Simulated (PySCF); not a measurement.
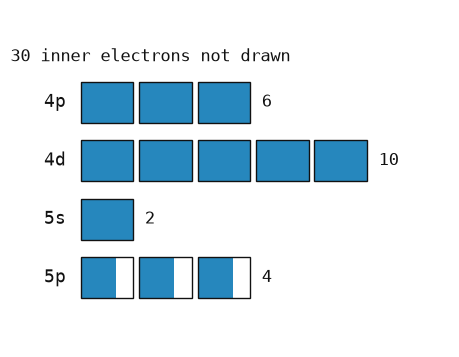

Fig. 1: The outer shells of the nominal configuration: a box for each of the 2l + 1 orbitals, shaded by the share of the shell that is filled, with the electron count at the right.

# Atomic calculation for Te

Te, configuration 1s2 2s2 2p6 3s2 3p6 3d10 4s2 4p6 4d10 5s2 5p4, multiplicity 3. Computed at this level: unrestricted r2SCAN, def2-TZVP with ECP28, scalar-relativistic core potential (PySCF).

**Input**
```python
from pyscf import gto, scf, dft, mp, cc
import basis_set_exchange as bse
txt = bse.get_basis("def2-TZVP", elements=["Te"], fmt="nwchem", header=False)
cut = txt.index("\nECP")
mol = gto.M(atom="Te 0 0 0", charge=0, spin=2, symmetry="D2h",
            basis=gto.basis.parse(txt[:cut]),
            ecp={"Te": gto.basis.parse_ecp(txt[cut:])})
mf = dft.UKS(mol, xc="R2SCAN")
mf.irrep_nelec = {'Ag': (4, 4), 'B1g': (1, 1), 'B2g': (1, 1), 'B3g': (1, 1), 'B1u': (2, 1), 'B2u': (2, 2), 'B3u': (2, 1)}
mf.kernel()
```

The script is an equivalent of what the driver set up; the driver computed the properties (radii, ⟨L²⟩, response) afterwards. It also set what the script leaves out: max_cycle = 50, level_shift = 0.5, guess = atom. It held the occupations shell by shell, which the script's counts by irreducible representation don't always enforce.

The run was one of a batch that the task file lists, launched with:
```bash
OMP_NUM_THREADS=1 python <driver script> TASK.json OUT
```

**The program's output (extracts)**
```
damping factor = 0
level_shift factor = 0.5
DIIS = <class 'pyscf.scf.diis.CDIIS'>
diis_start_cycle = 1
diis_space = 10
diis_damp = 0
SCF conv_tol = 1e-09
SCF conv_tol_grad = None
number electrons alpha = 13  beta = 11
irrep_nelec {'Ag': (4, 4), 'B1g': (1, 1), 'B2g': (1, 1), 'B3g': (1, 1), 'Au': (0, 0), 'B1u': (2, 1), 'B2u': (2, 2), 'B3u': (2, 1)}
XC functionals = R2SCAN
    J. W. Furness, A. D. Kaplan, J. Ning, J. P. Perdew, and J. Sun.,  J. Phys. Chem. Lett. 11, 8208-8215 (2020)
    J. W. Furness, A. D. Kaplan, J. Ning, J. P. Perdew, and J. Sun.,  J. Phys. Chem. Lett. 11, 9248-9248 (2020)
    J. W. Furness, A. D. Kaplan, J. Ning, J. P. Perdew, and J. Sun.,  J. Phys. Chem. Lett. 11, 8208-8215 (2020)
    J. W. Furness, A. D. Kaplan, J. Ning, J. P. Perdew, and J. Sun.,  J. Phys. Chem. Lett. 11, 9248-9248 (2020)
alpha HOMO (B2u) = -0.0834580336646988  LUMO (B1u) = 0.652133582568382

WARN: HOMO -0.0834580336646988 >= LUMO -0.0834580336647006

cycle= 1 E= -268.083136893253  delta_E= -0.047  |g|= 0.0794  |ddm|= 0.897
alpha HOMO (B2u) = -0.229652149962128  LUMO (B1u) = 0.649444486122507
  HOMO = -0.203957079955  LUMO = 0.317318965409  gap/eV = 14.18464
cycle= 2 E= -268.087414463327  delta_E= -0.00428  |g|= 0.0254  |ddm|= 0.132
alpha HOMO (B2u) = -0.225642347706093  LUMO (B3u) = 0.65519673541989
  HOMO = -0.203004867961  LUMO = 0.326618779519  gap/eV = 14.41179
cycle= 3 E= -268.088119261305  delta_E= -0.000705  |g|= 0.0114  |ddm|= 0.0503
alpha HOMO (B2u) = -0.222937384419705  LUMO (Ag) = 0.65736727805962
  HOMO = -0.201645132421  LUMO = 0.330082118812  gap/eV = 14.46904
cycle= 4 E= -268.088293188394  delta_E= -0.000174  |g|= 0.00533  |ddm|= 0.0264
alpha HOMO (B2u) = -0.222809087799472  LUMO (Ag) = 0.657390911615853
  HOMO = -0.201687195531  LUMO = 0.330269539909  gap/eV = 14.47528
cycle= 5 E= -268.088337167272  delta_E= -4.4e-05  |g|= 0.0028  |ddm|= 0.0138
alpha HOMO (B2u) = -0.222458626777946  LUMO (Ag) = 0.657703390284984
  HOMO = -0.201342566852  LUMO = 0.330706284902  gap/eV = 14.47779
cycle= 6 E= -268.08834951922  delta_E= -1.24e-05  |g|= 0.00142  |ddm|= 0.00792
alpha HOMO (B2u) = -0.222331606080055  LUMO (Ag) = 0.657927303241875
  HOMO = -0.201120678703  LUMO = 0.330912162114  gap/eV = 14.47735
cycle= 7 E= -268.088353271013  delta_E= -3.75e-06  |g|= 0.000812  |ddm|= 0.0045
alpha HOMO (B2u) = -0.222390907253074  LUMO (Ag) = 0.657908732887126
  HOMO = -0.201145362762  LUMO = 0.330868141266  gap/eV = 14.47682
cycle= 8 E= -268.088354502891  delta_E= -1.23e-06  |g|= 0.000443  |ddm|= 0.00252
alpha HOMO (B2u) = -0.222391333983717  LUMO (Ag) = 0.657921975726873
  HOMO = -0.201129780817  LUMO = 0.330876743917  gap/eV = 14.47663
cycle= 9 E= -268.088354891608  delta_E= -3.89e-07  |g|= 0.000247  |ddm|= 0.00145
alpha HOMO (B2u) = -0.222394341667343  LUMO (Ag) = 0.657922115303325
  HOMO = -0.2011317422  LUMO = 0.330875058715  gap/eV = 14.47664
cycle= 10 E= -268.088355011601  delta_E= -1.2e-07  |g|= 0.000137  |ddm|= 0.000801
alpha HOMO (B2u) = -0.222396889875689  LUMO (Ag) = 0.657920559797438
  HOMO = -0.201133600434  LUMO = 0.33087307289  gap/eV = 14.47664
cycle= 11 E= -268.088355048541  delta_E= -3.69e-08  |g|= 7.53e-05  |ddm|= 0.000445
alpha HOMO (B2u) = -0.222397956817456  LUMO (Ag) = 0.657919906352839
  HOMO = -0.20113440728  LUMO = 0.330872363158  gap/eV = 14.47664
cycle= 12 E= -268.088355059839  delta_E= -1.13e-08  |g|= 4.15e-05  |ddm|= 0.000246
alpha HOMO (B2u) = -0.222398188206521  LUMO (Ag) = 0.657919669073455
  HOMO = -0.201134621803  LUMO = 0.330872126908  gap/eV = 14.47664
cycle= 13 E= -268.0883550633  delta_E= -3.46e-09  |g|= 2.29e-05  |ddm|= 0.000136
alpha HOMO (B2u) = -0.222398420880677  LUMO (Ag) = 0.657919568959112
  HOMO = -0.201134867034  LUMO = 0.330871930972  gap/eV = 14.47664
cycle= 14 E= -268.088355064363  delta_E= -1.06e-09  |g|= 1.26e-05  |ddm|= 7.52e-05
alpha HOMO (B2u) = -0.222398492253132  LUMO (Ag) = 0.657919516506558
  HOMO = -0.201134927228  LUMO = 0.330871860168  gap/eV = 14.47664
cycle= 15 E= -268.088355064692  delta_E= -3.28e-10  |g|= 6.99e-06  |ddm|= 4.19e-05
converged SCF energy = -268.088355064692  <S^2> = 2.0053529  2S+1 = 3.0035665
```

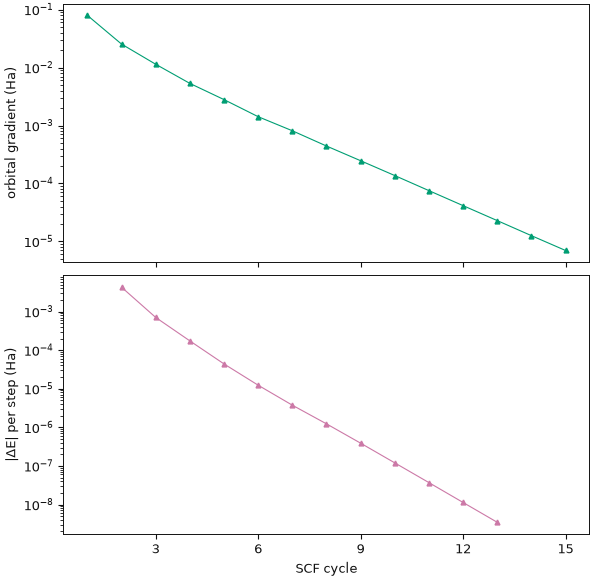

Fig. 2: Convergence: orbital gradient and change of the energy from step to step (the smallest changes aren't drawn) against the SCF cycle. The residual falls at every step. It goes from 0.079 to 7.0×10⁻⁶ in 15 steps.

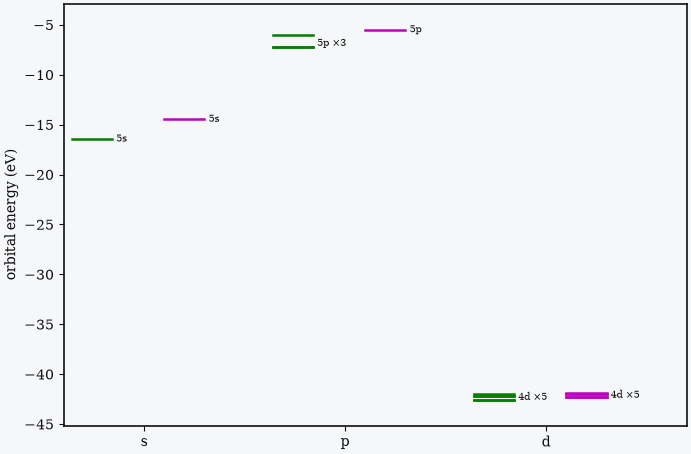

Fig. 3: Orbital energies of the mean field, from the top down to −42.6 eV, by angular momentum, α spin at the left of each column and β at the right; ×n counts the orbitals under one label. The highest filled orbital is 5p β at −5.47 eV, the lowest empty one p β at 9.00 eV.

**Results in brief**

```tsv
quantity	value
outcome	converged
total energy (valence electrons, under a core potential)	−268.088355 hartree
⟨S²⟩	2.005
⟨L²⟩	2.03
SCF iterations	15
hardware	1 thread of Arm Neoverse N1, 77 GiB of memory available, shared host
wall time	3.6 s
```

**Notes**

To bear in mind: level shift left on, which raises the virtual orbital energies.
